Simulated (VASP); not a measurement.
**SiMo3: accuracy against cost in the speed settings and precision settings**

A convergence test on SiMo3: the speed settings and precision settings. The series runs use LDA. The speed settings tried: KPAR = 1, NCORE = 1; KPAR = 1, NCORE = 2; KPAR = 1, NCORE = 8; KPAR = 2, NCORE = 1; KPAR = 2, NCORE = 4; KPAR = 8, NCORE = 1; LREAL = Auto; NSIM = 1; NSIM = 8; ALGO = Fast; ISYM = 0; PREC = Normal; LPLANE = .FALSE.. The precision settings tried: PREC = Low; PREC = Medium; PREC = Normal; PREC = Single; PREC = Accurate; LREAL = Auto; ADDGRID = .TRUE.; LASPH = .FALSE.. The start is a cell from a database of measured crystal structures.

Method: LDA; plane waves and PAW (Si, Mo_sv), in VASP 6.6.1.

### 1. The structure

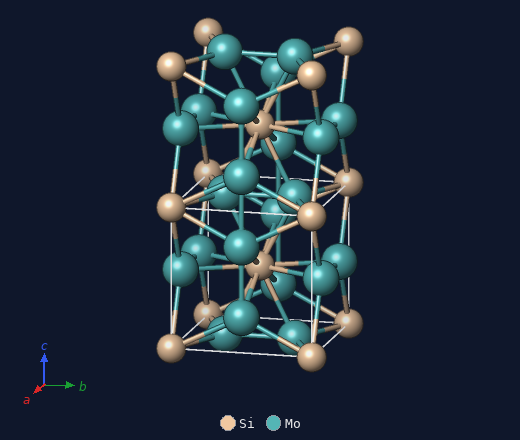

The cell as given, slightly off an axis (silicon light orange, molybdenum teal). 1×1×2 cells are drawn. Some periodic images of atoms are drawn too.

As a file:

```cif
data_structure
_symmetry_space_group_name_H-M 'Pm-3n'
_symmetry_Int_Tables_number 223
_cell_length_a 4.8890
_cell_length_b 4.8890
_cell_length_c 4.8890
_cell_angle_alpha 90.000
_cell_angle_beta 90.000
_cell_angle_gamma 90.000
_cell_volume 116.86
loop_
_atom_site_label
_atom_site_type_symbol
_atom_site_symmetry_multiplicity
_atom_site_Wyckoff_symbol
_atom_site_fract_x
_atom_site_fract_y
_atom_site_fract_z
_atom_site_occupancy
Si1 Si 2 a 0.00000 0.00000 0.00000 1
Mo1 Mo 6 c 0.25000 0.00000 0.50000 1
```

### 2. Speed settings: KPAR = 1, NCORE = 1

KPAR splits the ranks over k-points and NCORE shares a band among ranks; these and NSIM or LPLANE change the time, not the physics, while LREAL, PREC, ALGO and ISYM can move both. LDA, the lowest rung, knows the local density alone.

Contents of INCAR:

```
SYSTEM = SiMo3
PREC = Accurate
ENCUT = 400
EDIFF = 1E-06
NELM = 100
ISMEAR = -1
SIGMA = 0.05
LREAL = .FALSE.
ALGO = Normal
GGA = CA
NBANDS = 57
LASPH = .TRUE.
LORBIT = 11
LWAVE = .FALSE.
LCHARG = .FALSE.
KPAR = 1
NCORE = 1
ISIF = 2
```

Contents of POSCAR:

```
SiMo3
1.0
    4.8890000000      0.0000000000      0.0000000000
    0.0000000000      4.8890000000      0.0000000000
    0.0000000000      0.0000000000      4.8890000000
Si Mo
2 6
Direct
    0.0000000000      0.0000000000      0.0000000000
    0.5000000000      0.5000000000      0.5000000000
    0.2500000000      0.0000000000      0.5000000000
    0.5000000000      0.7500000000      0.0000000000
    0.7500000000      0.0000000000      0.5000000000
    0.5000000000      0.2500000000      0.0000000000
    0.0000000000      0.5000000000      0.7500000000
    0.0000000000      0.5000000000      0.2500000000
```

Contents of KPOINTS:

```
Automatic mesh
0
Gamma
5 5 5
0 0 0
```

The projector-augmented-wave data sets are Si and Mo_sv (PBE family, release 64).

Command:

```bash
> mpirun -np 8 vasp_std
```

Log:

```text
[banner, memory and clock lines left out]
running    8 mpi-ranks, on    1 nodes
 distrk:  each k-point on    8 cores,    1 groups
 distr:  one band on    1 cores,    8 groups

 POSCAR found type information on POSCAR SiMo
 POSCAR found :  2 types and       8 ions
|                                                                             |
|           W    W    AA    RRRRR   N    N  II  N    N   GGGG   !!!           |
|           W    W   A  A   R    R  NN   N  II  NN   N  G    G  !!!           |
|           W    W  A    A  R    R  N N  N  II  N N  N  G       !!!           |
|           W WW W  AAAAAA  RRRRR   N  N N  II  N  N N  G  GGG   !            |
|           WW  WW  A    A  R   R   N   NN  II  N   NN  G    G                |
|           W    W  A    A  R    R  N    N  II  N    N   GGGG   !!!           |
|                                                                             |
|     For optimal performance we recommend to set                             |
|       NCORE = 2 up to number-of-cores-per-socket                            |
|     NCORE specifies how many cores store one orbital (NPAR=cpu/NCORE).      |
|     This setting can greatly improve the performance of VASP for DFT.       |
|     The default, NCORE=1 might be grossly inefficient on modern             |
|     multi-core architectures or massively parallel machines. Do your        |
|     Unfortunately you need to use the default for GW and RPA                |
|     calculations (for HF NCORE is supported but not extensively tested      |
|     yet).                                                                   |
|                                                                             |

|                                                                             |
|               ----> ADVICE to this user running VASP <----                  |
|                                                                             |
|     You enforced a specific xc type in the INCAR file but a different       |
|     [... a line on the potential file left out ...]
|     I HOPE YOU KNOW WHAT YOU ARE DOING!                                     |
|                                                                             |

 LDA part: xc-table for (Slater(with rela. corr.)+CA(PZ))
 , standard interpolation
|                                                                             |
|           W    W    AA    RRRRR   N    N  II  N    N   GGGG   !!!           |
|           W    W   A  A   R    R  NN   N  II  NN   N  G    G  !!!           |
|           W    W  A    A  R    R  N N  N  II  N N  N  G       !!!           |
|           W WW W  AAAAAA  RRRRR   N  N N  II  N  N N  G  GGG   !            |
|           WW  WW  A    A  R   R   N   NN  II  N   NN  G    G                |
|           W    W  A    A  R    R  N    N  II  N    N   GGGG   !!!           |
|                                                                             |
|     The number of bands has been changed from the values supplied in        |
|     The orbitals not found in the WAVECAR file will be initialized with     |
|     random numbers, which is usually adequate. For correlated               |
|     calculations, however, you should redo the groundstate calculation.     |
|     I found NBANDS = 57. Now, NBANDS = 64.                                  |
|                                                                             |

 POSCAR, INCAR and KPOINTS ok, starting setup
 FFT: planning ... GRIDC
 FFT: planning ... GRID_SOFT
 FFT: planning ... GRID
 WAVECAR not read
 entering main loop
       N       E                     dE             d eps       ncg     rms          rms(c)
DAV:   1     0.951939134104E+03    0.95194E+03   -0.47595E+04  1296   0.121E+03
DAV:   2    -0.577137414279E+02   -0.10097E+04   -0.97199E+03  1400   0.431E+02
DAV:   3    -0.922614561845E+02   -0.34548E+02   -0.33348E+02  1568   0.782E+01
DAV:   4    -0.927944153611E+02   -0.53296E+00   -0.53127E+00  1440   0.858E+00
DAV:   5    -0.928005937176E+02   -0.61784E-02   -0.61761E-02  1520   0.922E-01    0.471E+01
DAV:   6    -0.883636369383E+02    0.44370E+01   -0.12260E+01  1392   0.157E+01    0.125E+01
DAV:   7    -0.879873333111E+02    0.37630E+00   -0.80007E-01  1528   0.356E+00    0.330E+00
DAV:   8    -0.879219901816E+02    0.65343E-01   -0.92215E-02  1384   0.975E-01    0.604E-01
DAV:   9    -0.879202821908E+02    0.17080E-02   -0.46468E-03  1424   0.270E-01    0.294E-01
DAV:  10    -0.879199953606E+02    0.28683E-03   -0.48683E-04  1512   0.125E-01    0.111E-01
DAV:  11    -0.879200030699E+02   -0.77093E-05   -0.15124E-05  1512   0.197E-02    0.218E-02
DAV:  12    -0.879200013765E+02    0.16934E-05   -0.71994E-06  1432   0.138E-02    0.145E-03
DAV:  13    -0.879200013782E+02   -0.17099E-08   -0.80690E-08   800   0.137E-03
   1 F= -.87920001E+02 E0= -.87909466E+02  d E =-.210699E-01
```

Elapsed: 4.4 s, on 8 MPI ranks of Intel Xeon 6975P-C (Granite Rapids), shared host; peak memory 0.9 GiB.

Lines that name or quote the potential files are left out of all logs, and their timing lines are given in words.

From OUTCAR (step 2):

```text
ion  position               nearest neighbor table
   1  0.000  0.000  0.000-   3 2.73   4 2.73   5 2.73   6 2.73   7 2.73   8 2.73   3 2.73   5 2.73
                             7 2.73   8 2.73   4 2.73   6 2.73
   2  0.500  0.500  0.500-   3 2.73   4 2.73   5 2.73   6 2.73   7 2.73   8 2.73   4 2.73   6 2.73
                             3 2.73   5 2.73   7 2.73   8 2.73
   3  0.250  0.000  0.500-   5 2.44   5 2.44   1 2.73   1 2.73   2 2.73   2 2.73   8 2.99   4 2.99
                             4 2.99   6 2.99   6 2.99   7 2.99   8 2.99   7 2.99
   4  0.500  0.750  0.000-   6 2.44   6 2.44   1 2.73   2 2.73   2 2.73   1 2.73   8 2.99   5 2.99
                             3 2.99   5 2.99   3 2.99   7 2.99   7 2.99   8 2.99
   5  0.750  0.000  0.500-   3 2.44   3 2.44   1 2.73   1 2.73   2 2.73   2 2.73   8 2.99   4 2.99
                             4 2.99   6 2.99   6 2.99   7 2.99   8 2.99   7 2.99
   6  0.500  0.250  0.000-   4 2.44   4 2.44   1 2.73   2 2.73   2 2.73   1 2.73   8 2.99   3 2.99
                             3 2.99   5 2.99   5 2.99   7 2.99   7 2.99   8 2.99
   7  0.000  0.500  0.750-   8 2.44   8 2.44   1 2.73   2 2.73   1 2.73   2 2.73   3 2.99   4 2.99
                             5 2.99   3 2.99   5 2.99   6 2.99   4 2.99   6 2.99
   8  0.000  0.500  0.250-   7 2.44   7 2.44   1 2.73   2 2.73   1 2.73   2 2.73   3 2.99   4 2.99
                             5 2.99   3 2.99   5 2.99   6 2.99   4 2.99   6 2.99

  LATTYP: Found a simple cubic cell.
 ALAT       =     4.8890000000

 Subroutine GETGRP returns: Found 48 space group operations
 (whereof 24 operations were pure point group operations)

The static configuration has the point symmetry T_h .
 The point group associated with its full space group is O_h .

 Found     10 irreducible k-points:

   k-points           NKPTS =     10   k-points in BZ     NKDIM =     10   number of bands    NBANDS=     64

   dimension x,y,z NGX =    32 NGY =   32 NGZ =   32
   dimension x,y,z NGXF=    64 NGYF=   64 NGZF=   64

   ENCUT  =  400.0 eV  29.40 Ry    5.42 a.u.   7.97  7.97  7.97*2*pi/ulx,y,z

   NELECT =      92.0000    total number of electrons

 k-points in reciprocal lattice and weights: Automatic mesh
   0.00000000  0.00000000  0.00000000       0.008
   0.20000000  0.00000000  0.00000000       0.048
   0.40000000  0.00000000  0.00000000       0.048
   0.20000000  0.20000000  0.00000000       0.096
   0.40000000  0.20000000  0.00000000       0.192
   0.40000000  0.40000000  0.00000000       0.096
   0.20000000  0.20000000  0.20000000       0.064
   0.40000000  0.20000000  0.20000000       0.192
   0.40000000  0.40000000  0.20000000       0.192
   0.40000000  0.40000000  0.40000000       0.064

 average (electrostatic) potential at core
       1 -76.4810       2 -76.4810       3 -68.7548       4 -68.7548       5 -68.7548
       6 -68.7548       7 -68.7548       8 -68.7548

 E-fermi :  12.5493

 k-point     1 :       0.0000    0.0000    0.0000
  band No.  band energies     occupation
    ...
     40      10.3601      2.00000
     41      10.3601      2.00000
     42      10.3601      2.00000
     43      10.9469      2.00000
     44      10.9469      2.00000
     45      13.7562      0.00000
     46      13.7562      0.00000
     47      13.7562      0.00000
     48      14.5112      0.00000
     49      14.8908      0.00000
    ...

 k-point     2 :       0.2000    0.0000    0.0000
  band No.  band energies     occupation
    ...
     40      10.3336      2.00000
     41      10.5787      2.00000
     42      10.5787      2.00000
     43      11.0603      2.00000
     44      11.1428      2.00000
     45      13.1306      0.00002
     46      13.5394      0.00000
     47      13.5394      0.00000
     48      14.3924      0.00000
     49      14.5467      0.00000
    ...

 k-point     3 :       0.4000    0.0000    0.0000
  band No.  band energies     occupation
    ...
     41      10.2494      2.00000
     42      10.2494      2.00000
     43      10.8410      2.00000
     44      11.0222      2.00000
     45      12.2335      1.99639
     46      13.4191      0.00000
     47      13.4191      0.00000
     48      13.7223      0.00000
     49      14.0315      0.00000
     50      14.1274      0.00000
    ...

  Total       -6.3048998     -6.3048998     -6.3048998     -0.0000000     -0.0000000     -0.0000000
  in kB      -86.4427664    -86.4427664    -86.4427664     -0.0000000     -0.0000000     -0.0000000
  external PRESSURE =     -86.4427664 kB  Pullay stress =       0.0000000 kB

  energy-cutoff  :      400.00
  volume of cell :      116.86
      direct lattice vectors                 reciprocal lattice vectors
     4.889000000  0.000000000  0.000000000     0.204540806  0.000000000  0.000000000
     0.000000000  4.889000000  0.000000000     0.000000000  0.204540806  0.000000000
     0.000000000  0.000000000  4.889000000     0.000000000  0.000000000  0.204540806

 POSITION                                       TOTAL-FORCE (eV/Angst)
 -----------------------------------------------------------------------------------
      0.00000      0.00000      0.00000         0.000000      0.000000     -0.000000
      2.44450      2.44450      2.44450         0.000000      0.000000     -0.000000
      1.22225      0.00000      2.44450        -0.000000     -0.000000      0.000000
      2.44450      3.66675      0.00000        -0.000000      0.000000      0.000000
      3.66675      0.00000      2.44450         0.000000      0.000000     -0.000000
      2.44450      1.22225      0.00000         0.000000      0.000000     -0.000000
      0.00000      2.44450      3.66675         0.000000      0.000000     -0.000000
      0.00000      2.44450      1.22225         0.000000     -0.000000      0.000000
 -----------------------------------------------------------------------------------
    total drift:                                0.000000     -0.000000     -0.000000

  FREE ENERGIE OF THE ION-ELECTRON SYSTEM (eV)
  ---------------------------------------------------
  free  energy   TOTEN  =       -87.9200013782 eV

  energy  without entropy=      -87.8989314295  energy(sigma->0) =      -87.90946640

 total charge
# of ion       s       p       d       tot
------------------------------------------
    1        0.711   0.895   0.000   1.606
    2        0.711   0.895   0.000   1.606
    3        2.336   6.196   4.111  12.642
    4        2.336   6.196   4.111  12.642
    5        2.336   6.196   4.111  12.642
    6        2.336   6.196   4.111  12.642
    7        2.336   6.196   4.111  12.642
    8        2.336   6.196   4.111  12.642
--------------------------------------------------
tot         15.437  38.964  24.663  79.064

[... 3 further parts left out ...]
```

The k-mesh is coarse for a metal. The PAW data sets were made with PBE, though LDA sets exist; this is a small mismatch.

This step gave:

```
SCF cycles              : 13
electrons               : 92
bands                   : 64
irreducible k-points    : 10
symmetry operations     : 48
free energy (TOTEN)     : -87.9200 eV
energy at zero smearing : -87.9095 eV
Fermi energy            : 12.55 eV
pressure                : -8.644 GPa
metallic                : yes
```

The series starts at -10.9887 eV an atom and -8.64 GPa, after 13 cycles in 4.4 s.

### 3. Speed settings: KPAR = 1, NCORE = 2

INCAR, as its differences from that of step 2:

```diff
@@ -16,3 +16,3 @@
 KPAR = 1
-NCORE = 1
+NCORE = 2
 ISIF = 2
```

POSCAR is that of step 2.

KPOINTS is that of step 2.

Command:

```bash
> mpirun -np 8 vasp_std
```

Log:

```text
[banner, memory and clock lines left out]
running    8 mpi-ranks, on    1 nodes
[...]
[... a notice as in an earlier step ...]

 LDA part: xc-table for (Slater(with rela. corr.)+CA(PZ))
 , standard interpolation
|                                                                             |
|           W    W    AA    RRRRR   N    N  II  N    N   GGGG   !!!           |
|           W    W   A  A   R    R  NN   N  II  NN   N  G    G  !!!           |
|           W    W  A    A  R    R  N N  N  II  N N  N  G       !!!           |
|           W WW W  AAAAAA  RRRRR   N  N N  II  N  N N  G  GGG   !            |
|           WW  WW  A    A  R   R   N   NN  II  N   NN  G    G                |
|           W    W  A    A  R    R  N    N  II  N    N   GGGG   !!!           |
|                                                                             |
|     The number of bands has been changed from the values supplied in        |
|     The orbitals not found in the WAVECAR file will be initialized with     |
|     random numbers, which is usually adequate. For correlated               |
|     calculations, however, you should redo the groundstate calculation.     |
|     I found NBANDS = 57. Now, NBANDS = 60.                                  |
|                                                                             |

 POSCAR, INCAR and KPOINTS ok, starting setup
[...]
entering main loop
       N       E                     dE             d eps       ncg     rms          rms(c)
DAV:   1     0.960016802949E+03    0.96002E+03   -0.48620E+04  1208   0.130E+03
DAV:   2    -0.554327882515E+02   -0.10154E+04   -0.98154E+03  1316   0.454E+02
DAV:   3    -0.921123253537E+02   -0.36680E+02   -0.35531E+02  1512   0.819E+01
DAV:   4    -0.927874846595E+02   -0.67516E+00   -0.66810E+00  1448   0.949E+00
[...]
DAV:  11    -0.879200033686E+02   -0.58456E-05   -0.47489E-05  1436   0.339E-02    0.223E-02
DAV:  12    -0.879200014075E+02    0.19611E-05   -0.11680E-05  1376   0.183E-02    0.355E-03
DAV:  13    -0.879200013794E+02    0.28091E-07   -0.18490E-07   740   0.193E-03
   1 F= -.87920001E+02 E0= -.87909466E+02  d E =-.210699E-01
```

Wall time 4.6 s (8 MPI ranks); peak memory 0.88 GiB; 26 s of CPU time.

OUTCAR, selected parts (step 3):

```text
  Total       -6.3022894     -6.3022894     -6.3022894     -0.0000000      0.0000000      0.0000000
  in kB      -86.4069770    -86.4069770    -86.4069770     -0.0000000      0.0000000      0.0000000
  external PRESSURE =     -86.4069770 kB  Pullay stress =       0.0000000 kB

 POSITION                                       TOTAL-FORCE (eV/Angst)
 -----------------------------------------------------------------------------------
      0.00000      0.00000      0.00000        -0.000000      0.000000     -0.000000
      2.44450      2.44450      2.44450        -0.000000      0.000000     -0.000000
      1.22225      0.00000      2.44450         0.000000     -0.000000     -0.000000
      2.44450      3.66675      0.00000         0.000000      0.000000      0.000000
      3.66675      0.00000      2.44450        -0.000000      0.000000      0.000000
      2.44450      1.22225      0.00000         0.000000      0.000000     -0.000000
      0.00000      2.44450      3.66675        -0.000000     -0.000000     -0.000000
      0.00000      2.44450      1.22225        -0.000000     -0.000000     -0.000000
 -----------------------------------------------------------------------------------
    total drift:                                0.000000     -0.000000     -0.000000

  FREE ENERGIE OF THE ION-ELECTRON SYSTEM (eV)
  ---------------------------------------------------
  free  energy   TOTEN  =       -87.9200013794 eV

  energy  without entropy=      -87.8989315293  energy(sigma->0) =      -87.90946645

[... 1 part as in an earlier step ...]

[... 2 further parts left out ...]
[key lines of the parts left out:]
E-fermi :  12.5493
```

Against the first of the series the energy stays within 0.01 meV an atom and the pressure within 0.01 GPa, after 13 cycles in 4.6 s.

(Part 1 of 4 ends here.)

[Lines on the potential files, build, host, timing and source positions are cut from VASP's logs without a mark.]

[Logs are printed without paths, hosts, clocks, repeated set-up lines and the standing remarks that a program may print on its own settings, such as how far it seeks lower states.]

[Hosts, paths, dates, database ids (printed as entryN), source tags and the programs' standing remarks are cut or masked in the printed files.]

[A measured line is paired with the nearest computed mode of its activity, which favours agreement.]

[In band tables of VASP the shares of atoms and orbitals are scaled to a sum of 1 inside the atoms' spheres.]
